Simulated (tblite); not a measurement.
**Geometry relaxation of BSiH5O2**

BSiH5O2, computed with GFN2-xTB geometry optimisation, gas phase (tblite 0.8.0).

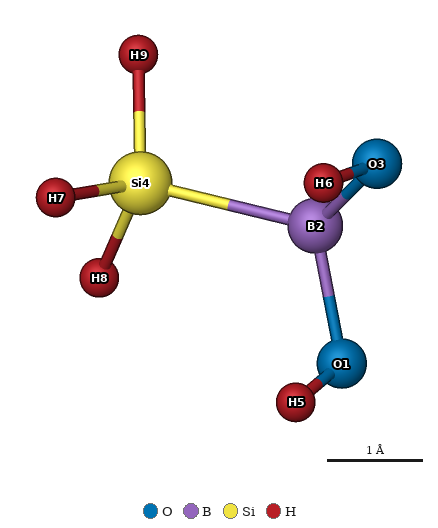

*The structure as given in the input (ball-and-stick view, seen at a tilt; atoms are numbered from 1 in the order of the input).*

Bond lengths as drawn: B–O 1.46 to 1.48 Å, B–Si 1.97 Å, H–O 0.97 to 1.00 Å and H–Si 1.46 to 1.48 Å.

Input:
```
{"job": {"kind": "relax", "xc": "GFN2-xTB", "basis": "xTB"}, "charge": 0, "multiplicity": 1}
O     -1.275721     1.140343    -0.700814
B     -0.584495    -0.168438    -0.643860
O     -1.442733    -1.287966    -0.278631
Si     1.255422    -0.009306     0.035679
H     -1.467927     1.364880     0.227455
H     -1.530900    -1.256880     0.715470
H      1.231066    -0.082772     1.514084
H      1.751208     1.334902    -0.316330
H      2.083743    -1.054649    -0.568928
```

The first line tells a small driver script what to run in tblite; the rest is the geometry in Å.

Run on 1 CPU thread, shared host.

Launch command:
```bash
OMP_NUM_THREADS=1 python <driver script> task.json out
```

Output:
```
step      E/eV     max force
  0    -371.32386    2.834
  1    -371.55400    1.649
  2    -371.66191    1.170
  3    -371.70089    0.905
  4    -371.83689    1.402
  5    -371.88822    0.936
  6    -372.03803    1.046
  7    -372.13711    1.347
  8    -372.24464    1.356
  9    -372.32377    1.020
 10    -372.34979    1.821
 11    -372.41676    0.754
 12    -372.45297    0.693
 13    -372.54428    0.822
 14    -372.60611    0.998
 15    -372.67522    1.135
 16    -372.72757    0.701
 17    -372.76603    1.944
 18    -372.86423    0.909
 19    -372.92564    0.562
 20    -372.97333    0.584
 21    -372.98846    0.468
 22    -373.02805    0.555
 23    -373.06672    0.650
 24    -373.10190    0.591
 25    -373.11856    0.805
 26    -373.13689    0.507
 27    -373.14133    0.323
 28    -373.14652    0.173
 29    -373.15009    0.230
 30    -373.15421    0.264
 31    -373.15692    0.240
 32    -373.15916    0.151
 33    -373.16041    0.092
 34    -373.16155    0.095
 35    -373.16269    0.130
 36    -373.16390    0.164
 37    -373.16512    0.165
 38    -373.16618    0.122
 39    -373.16698    0.069
 40    -373.16763    0.068
 41    -373.16810    0.058
 42    -373.16839    0.046
 43    -373.16858    0.036
 44    -373.16875    0.038
 45    -373.16887    0.027
 46    -373.16894    0.019
 47    -373.16897    0.011
 48    -373.16897    0.008
```

Trajectory as extended XYZ (Å, eV, eV/Å), 11 of the 25 frames kept, from step=0 to step=48:
```
9
Properties=species:S:1:pos:R:3:forces:R:3 step=0 energy=-371.32386
O    -1.2757    1.1403   -0.7008    0.9230  -1.5390   0.7440
B    -0.5845   -0.1684   -0.6439   -2.3500   0.6770   1.4310
O    -1.4427   -1.2880   -0.2786    1.0500   1.4150   1.1690
Si    1.2554   -0.0093    0.0357    0.1820   0.0330  -0.8980
H    -1.4679    1.3649    0.2275   -0.2420  -0.0340  -0.9800
H    -1.5309   -1.2569    0.7155   -0.0760  -0.3050  -1.7950
H     1.2311   -0.0828    1.5141    0.0600  -0.0770  -0.1470
H     1.7512    1.3349   -0.3163    0.1360  -0.2100   0.1720
H     2.0837   -1.0546   -0.5689    0.3160   0.0400   0.3040
9
Properties=species:S:1:pos:R:3:forces:R:3 step=4 energy=-371.83689
O    -1.2349    1.1008   -0.6774    0.1070   0.2740   0.5170
B    -0.6132   -0.1087   -0.4497   -1.0050  -0.1350  -0.6020
O    -1.3961   -1.2296   -0.2589    0.0320   0.0880   0.4370
Si    1.2431   -0.0223   -0.0703    1.3110   0.0520   0.4940
H    -1.5777    1.4138    0.1586   -0.5550   0.2140  -0.3970
H    -1.5940   -1.3328    0.6677   -0.2870  -0.3840  -0.1050
H     1.2477   -0.0962    1.4356    0.1230  -0.0600  -0.2720
H     1.7882    1.3187   -0.2973    0.1440  -0.0490  -0.0890
H     2.1567   -1.0636   -0.5242    0.1280  -0.0010   0.0160
9
Properties=species:S:1:pos:R:3:forces:R:3 step=10 energy=-372.34979
O    -1.1569    1.1947   -0.4547    1.6770  -0.4940  -0.5100
B    -0.6472   -0.0655   -0.4363    0.1790   0.1420   0.8230
O    -1.3687   -1.1834   -0.1290    0.4280  -0.0370  -0.5380
Si    1.3378   -0.0308   -0.1286   -0.0390  -0.0310   0.1270
H    -1.9302    1.5105   -0.0503   -1.5680   0.0800   0.3920
H    -1.7923   -1.5257    0.6418   -0.3190   0.3130   0.1410
H     1.3366   -0.1417    1.3764    0.0730   0.0130  -0.3190
H     1.9233    1.3203   -0.3337   -0.0370  -0.3950  -0.0850
H     2.3173   -1.0984   -0.5014   -0.3940   0.4100  -0.0310
9
Properties=species:S:1:pos:R:3:forces:R:3 step=14 energy=-372.60611
O    -1.0964    1.2170   -0.3658   -0.8520  -0.1560   0.4960
B    -0.6031   -0.0432   -0.3081   -0.3900   0.1530  -0.2380
O    -1.2976   -1.2058   -0.1394    0.0360  -0.1800   0.3930
Si    1.3121   -0.0316   -0.1147    0.5110   0.1820   0.2320
H    -2.0242    1.4239   -0.1400    0.5010  -0.2760  -0.3050
H    -1.8658   -1.4489    0.5936   -0.1960   0.4310  -0.4280
H     1.3775   -0.1501    1.3548    0.1580   0.0070   0.2430
H     1.9492    1.2510   -0.3712    0.0980   0.2100  -0.1110
H     2.2679   -1.0322   -0.5250    0.1330  -0.3710  -0.2820
9
Properties=species:S:1:pos:R:3:forces:R:3 step=20 energy=-372.97333
O    -1.2201    1.1574   -0.1475    0.2450   0.2010  -0.2990
B    -0.5539   -0.0249   -0.1620   -0.2140   0.0380  -0.1220
O    -1.1866   -1.2191   -0.0231   -0.3800  -0.0040   0.4440
Si    1.4116   -0.0034   -0.0446   -0.1990   0.0330   0.1460
H    -2.1646    1.2409   -0.2991    0.0060  -0.2820   0.2660
H    -2.0774   -1.2011    0.3624    0.2780  -0.0280  -0.4960
H     1.5359   -0.1572    1.4276    0.3920   0.0610  -0.1090
H     2.0502    1.2513   -0.4691    0.0050  -0.0340   0.1090
H     2.2245   -1.0638   -0.6605   -0.1330   0.0150   0.0610
9
Properties=species:S:1:pos:R:3:forces:R:3 step=24 energy=-373.10190
O    -1.2249    1.1570   -0.1924   -0.2040  -0.2670  -0.1570
B    -0.5548   -0.0206   -0.0877    0.3630   0.1850  -0.1460
O    -1.1902   -1.2040    0.0761    0.0740   0.2330  -0.0160
Si    1.4030    0.0094   -0.0036    0.1230   0.0090  -0.0380
H    -2.1845    1.0879   -0.2594    0.0690   0.1530   0.1210
H    -2.1323   -1.0925    0.1670   -0.5020  -0.3120   0.0030
H     1.6993   -0.1326    1.4266    0.2690  -0.0010   0.1220
H     2.0630    1.2450   -0.4565   -0.0730  -0.0430   0.0500
H     2.1410   -1.0695   -0.6861   -0.1180   0.0430   0.0610
9
Properties=species:S:1:pos:R:3:forces:R:3 step=28 energy=-373.14652
O    -1.2323    1.1555   -0.2533   -0.0550   0.0280  -0.0780
B    -0.5534   -0.0053   -0.0946    0.0150   0.0000   0.0450
O    -1.2136   -1.1675    0.1239    0.0080  -0.1400  -0.0990
Si    1.4103    0.0095    0.0032   -0.0280   0.0480   0.1010
H    -2.1909    1.0832   -0.2197   -0.0080   0.1340  -0.0180
H    -2.1749   -1.1430    0.1046    0.0180  -0.0280   0.0500
H     1.7893   -0.1232    1.4151    0.1170  -0.0180   0.1270
H     2.0594    1.2533   -0.4294   -0.0290  -0.0070  -0.0600
H     2.1258   -1.0824   -0.6658   -0.0390  -0.0170  -0.0680
9
Properties=species:S:1:pos:R:3:forces:R:3 step=34 energy=-373.16155
O    -1.2346    1.1533   -0.2756   -0.0100  -0.0130   0.0850
B    -0.5604   -0.0078   -0.0819    0.0210  -0.0130  -0.0140
O    -1.2104   -1.1849    0.1000    0.0150   0.0440   0.0340
Si    1.4103    0.0133    0.0381   -0.0300  -0.0160   0.0430
H    -2.1957    1.1243   -0.2298    0.0550   0.0140  -0.0740
H    -2.1718   -1.1661    0.1070    0.0100  -0.0340  -0.0270
H     1.8409   -0.1257    1.4461    0.0200   0.0130  -0.0910
H     2.0445    1.2498   -0.4428   -0.0310  -0.0220   0.0170
H     2.0969   -1.0760   -0.6769   -0.0510   0.0290   0.0280
9
Properties=species:S:1:pos:R:3:forces:R:3 step=38 energy=-373.16618
O    -1.2371    1.1488   -0.2585   -0.0440   0.1010   0.0180
B    -0.5617   -0.0075   -0.0539   -0.0360   0.0100   0.0220
O    -1.2121   -1.1845    0.1131    0.0240  -0.0420  -0.0020
Si    1.4048    0.0150    0.0586    0.0120   0.0250  -0.0440
H    -2.2004    1.1274   -0.2581    0.1140  -0.0280  -0.0330
H    -2.1717   -1.1680    0.0721   -0.0310  -0.0410   0.0100
H     1.8979   -0.1221    1.4376    0.0050  -0.0070   0.0330
H     2.0372    1.2416   -0.4455   -0.0340   0.0220   0.0040
H     2.0626   -1.0705   -0.6813   -0.0110  -0.0400  -0.0070
9
Properties=species:S:1:pos:R:3:forces:R:3 step=44 energy=-373.16875
O    -1.2296    1.1607   -0.2444    0.0000  -0.0090   0.0040
B    -0.5664   -0.0031   -0.0388    0.0360  -0.0090  -0.0090
O    -1.2109   -1.1863    0.1115   -0.0060   0.0150  -0.0020
Si    1.4022    0.0158    0.0605    0.0180   0.0060   0.0010
H    -2.1899    1.1373   -0.2804    0.0000  -0.0010  -0.0010
H    -2.1713   -1.1910    0.0713    0.0040   0.0030   0.0010
H     1.9132   -0.1230    1.4348   -0.0060  -0.0010   0.0040
H     2.0242    1.2472   -0.4478   -0.0270  -0.0080   0.0010
H     2.0482   -1.0775   -0.6825   -0.0190   0.0030   0.0000
9
Properties=species:S:1:pos:R:3:forces:R:3 step=48 energy=-373.16897
O    -1.2272    1.1600   -0.2426    0.0050  -0.0010   0.0000
B    -0.5633   -0.0035   -0.0371   -0.0010   0.0000  -0.0010
O    -1.2103   -1.1855    0.1102    0.0050  -0.0040   0.0030
Si    1.4037    0.0162    0.0637   -0.0020  -0.0030  -0.0020
H    -2.1872    1.1336   -0.2824   -0.0040   0.0040   0.0010
H    -2.1706   -1.1882    0.0691   -0.0010   0.0040  -0.0020
H     1.9157   -0.1226    1.4374    0.0010  -0.0010  -0.0010
H     2.0184    1.2479   -0.4493   -0.0070   0.0040   0.0010
H     2.0404   -1.0779   -0.6849    0.0030  -0.0030   0.0020
```

Summary:

| quantity | value |
| --- | --- |
| outcome | converged |
| total energy | −373.1690 eV |
| wall time | 0.79 s |
| peak memory | 0.18 GiB |

Hardware: one thread of Arm Neoverse N1. The machine was shared with other jobs.
